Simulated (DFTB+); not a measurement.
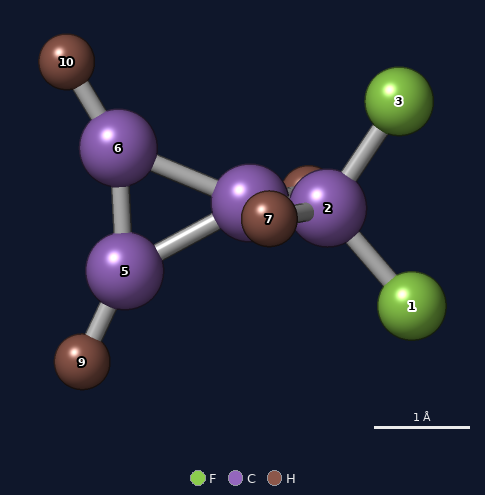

Figure 1. The starting structure (ball-and-stick view, seen at a tilt; atoms are numbered from 1 in the order of the input).

**Run report: C₄H₄F₂, geometry relaxation**

- system: C₄H₄F₂, SMILES FC(F)C1C=C1
- method: GFN2-xTB, R-SCC, dispersion built in (DFTB+ 25.1)

The geometry comes from this level: GFN2-xTB.

## The input (dftb_in.hsd)
```
Geometry = GenFormat {
  <<< "start.gen"
}

Driver = ConjugateGradient {
  MovedAtoms = 1:-1
  MaxForceComponent = 0.001
  MaxSteps = 100
  AppendGeometries = Yes
}

Hamiltonian = xTB {
  Method = "GFN2-xTB"
  Charge = 0
}

Analysis {
  PrintForces = Yes
}

Options {
  WriteResultsTag = Yes
}

InputVersion = 25.1
```

## File start.gen
```
10 C
F C H
   1  1     -0.369180     -2.037730      0.863750
   2  2      0.456520     -1.070650      0.381980
   3  1      1.376970     -1.723900     -0.377160
   4  2     -0.306040     -0.060010     -0.435580
   5  2     -0.843450      1.176310      0.226420
   6  2      0.197310      1.352570     -0.527210
   7  3      0.985800     -0.624770      1.239140
   8  3     -0.831770     -0.513480     -1.270550
   9  3     -1.610470      1.536470      0.864380
  10  3      0.944320      1.965190     -0.965160
```

Machine: 1 thread of Intel Xeon (Sapphire Rapids), 192 GiB of memory available, shared host.

Command:
```bash
dftb+ > run.log
```

## The program's output
```
|  DFTB+ development version (commit: a23bfb2)

Reading input file 'dftb_in.hsd'
Parser version: 14

--------------------------------------------------------------------------------
WARNING!
-> This driver is deprecated and will be removed in future versions.
Please use the GeometryOptimisation driver instead.
Path: dftbplusinput/Driver/ConjugateGradient
Line: 5-10 (File: dftb_in.hsd)

Processed input in HSD format written to 'dftb_pin.hsd'

Starting initialization...
--------------------------------------------------------------------------------
OpenMP threads:              1
Chosen random seed:          1409868464
Current stacksize:           unlimited
Mode:                        Conjugate gradient relaxation
Self consistent charges:     Yes
SCC-tolerance:                 0.100000E-04
Max. scc iterations:                    100
Shell resolved Hubbard:      Yes
Spin polarisation:           No
Nr. of up electrons:            17.000000
Nr. of down electrons:          17.000000
Periodic boundaries:         No
Electronic solver:           Relatively robust
Mixer:                       Broyden mixer
Mixing parameter:                  0.200000
Nr. of chrg. vec. in memory:            100
Max. SCC-cycles:                        100
Nr. of moved atoms:                      10
Max. nr. of geometry steps:             100
Force tolerance:               0.100000E-02
tblite library version:      0.3.0
-> parametrization:          GFN2-xTB
-> repulsion:                Yes
-> dispersion:               Yes
-> halogen bonding:          No
-> electrostatics:           Yes
   -> isotropic:             Yes
   -> anisotropic:           Yes
   -> third-order:           Yes
Electronic temperature:              0.950045E-03 H      0.258520E-01 eV
Initial charges:             Set automatically (system chrg:   0.000E+00)
Included shells:             F:  s, p
                             C:  s, p
                             H:  s
Extra options:
                             Mulliken analysis
Force type                   original

--------------------------------------------------------------------------------

***  Geometry step: 0

 iSCC Total electronic   Diff electronic      SCC error
    1   -0.20070589E+02    0.00000000E+00    0.81983825E+00
    2   -0.20142168E+02   -0.20070589E+02    0.45724216E+00
    3   -0.20155600E+02   -0.71578764E-01    0.21346832E+00
    4   -0.20162397E+02   -0.13431708E-01    0.13744850E+00
    5   -0.20161409E+02   -0.67977076E-02    0.92413323E-01
    6   -0.20165225E+02    0.98841952E-03    0.77816299E-02
    7   -0.20165408E+02   -0.38155875E-02    0.34300669E-02
    8   -0.20165405E+02   -0.18352063E-03    0.13221510E-02
    9   -0.20165458E+02    0.31851744E-05    0.37421969E-03
   10   -0.20165473E+02   -0.53037916E-04    0.95919952E-04
   11   -0.20165472E+02   -0.14700471E-04    0.61174578E-04
   12   -0.20165472E+02    0.40980243E-06    0.19722142E-04
   13   -0.20165472E+02    0.41914605E-06    0.11456783E-04
   14   -0.20165472E+02   -0.47089845E-07    0.37520743E-06

Total Energy:                      -19.9693193146 H         -543.3928 eV
Extrapolated to 0K:                -19.9693193146 H         -543.3928 eV
Total Mermin free energy:          -19.9693193146 H         -543.3928 eV
Force related energy:              -19.9693193146 H         -543.3928 eV

Maximal force component:             0.513065E-03
Averaged force norm:                 0.281290E-03

Geometry converged

--------------------------------------------------------------------------------
--------------------------------------------------------------------------------
SCC                                    +       0.01 ( 73.4%)       0.02 ( 86.4%)
--------------------------------------------------------------------------------
Missing                                +       0.00 ( 26.6%)       0.00 ( 13.6%)
Total                                  =       0.01 (100.0%)       0.02 (100.0%)
--------------------------------------------------------------------------------
```

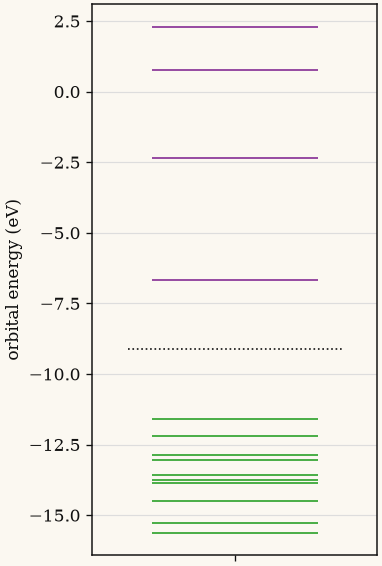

Figure 2. Orbital energies near the frontier; the dotted line parts filled from empty levels, and levels within 0.02 eV of each other stand side by side. Highest filled −11.59 eV, lowest empty −6.67 eV, 4.92 eV apart.

## Key numbers

| quantity | value |
| --- | --- |
| outcome | converged |
| Mermin free energy | −19.969319 hartree |
| basis functions | 28 |
| largest force | 0.028 eV/Å |
| HOMO | −11.59 eV |
| LUMO | −6.67 eV |
| dipole moment | 3.69 D |
| peak memory | 0.07 GiB |

## Notes

Settings chosen away from the usual ones: optimiser.

The DFTB+ run behind this (10 atoms in its input) took 0.06 s of wall time on one thread of Intel Xeon Platinum 8488C (Sapphire Rapids). The machine was shared with other jobs.
